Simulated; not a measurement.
## Electronic structure of CH₃ClSn···HCl in real space

Input

```
crystal:
  periodic: [false, false, false]
  atoms:
    - { symbol: Sn, position_ang: [0.208895, 0.081092, -0.924846] }
    - { symbol: Cl, position_ang: [1.919258, -0.301783, 2.227316] }
    - { symbol: H, position_ang: [2.312562, 0.332327, 1.115381] }
    - { symbol: Cl, position_ang: [-1.596078, 1.70561, -0.692645] }
    - { symbol: C, position_ang: [-1.107775, -1.719014, -0.855192] }
    - { symbol: H, position_ang: [-1.478409, -1.841765, 0.18532] }
    - { symbol: H, position_ang: [-1.985851, -1.580868, -1.518105] }
    - { symbol: H, position_ang: [-0.550502, -2.634299, -1.146829] }
basis:
  gaussian: { orbitals: def2-SVP }
hamiltonian:
  xc: revpbe
relax:
  f_tol: 0.03
  max_steps: 50
output:
  orbitals: {}
```

Run with:

```sh
dft run input.yaml --threads 2 --pin off --max-ram 3072MiB --backend cpu --events-out ev --progress --plain --runs-dir out
```

The fields are those of the run's last geometry, not of the input's.

Core potentials replace the inner electrons of Sn.

Computed with RKS revPBE/def2-SVP.

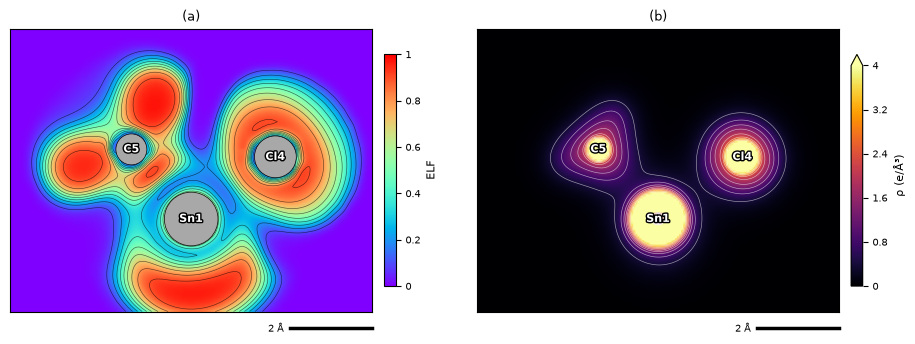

Figure 1. (a) ELF; (b) electron density on the plane of atoms Cl4, Sn1 and C5. Grey discs cover the atomic cores in the ELF map.

Question: What does the map show?

Answer:
- The section cuts through Sn, Cl and C sites.
- C–Sn (2.23 Å): ρ at the midpoint is about 0.6 e/Å³; the ELF peaks at about 0.90 in the valence shell of C, 0.8 Å from its nucleus, and drops to about 0.20 between the two atoms.
- Sn–Cl (2.55 Å): ρ is about 0.38 e/Å³ halfway; the ELF peaks at about 0.85 in the valence shell of Cl, 0.8 Å from its nucleus, and drops to about 0.15 between the two atoms.
- The ELF also peaks beside Cl4, away from the bonds: lone-pair regions.

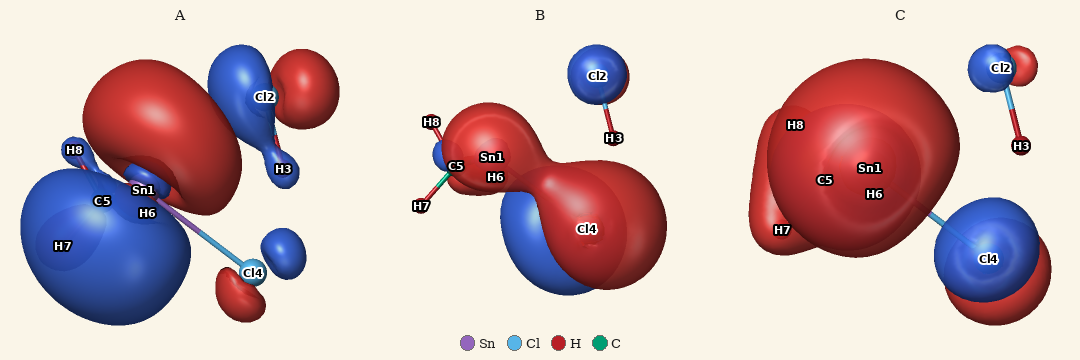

Figure 2. Three frontier orbitals at ±0.08 Å⁻³ᐟ² (red and blue are the two phases), in no order.

Question: Which picture is the HOMO−1, the HOMO and the LUMO?

Answer: B is the HOMO−1 (−6.99 eV). Its weight (Hirshfeld) is mainly on Cl4 (about 85 %) and Sn1 (about 10 %); largely a lone pair of Cl4. C is the HOMO (−5.60 eV). By Hirshfeld shares it lies mainly on Sn1 (about 50 %), C5 (about 30 %) and Cl4 (about 15 %). A is the LUMO (−2.80 eV). Its weight (Hirshfeld) is mainly on Sn1 (about 80 %) and Cl2 (about 10 %).

Question: What is the HOMO–LUMO gap?

Answer: 2.80 eV between the orbital energies.

Cost: the revPBE/def2-SVP relaxation behind this (8 atoms in its input) took 46 s of wall time on 2 threads of Arm Neoverse V2, with a peak memory of 0.15 GiB. The host was shared, so the time is rough. The program was a development build.
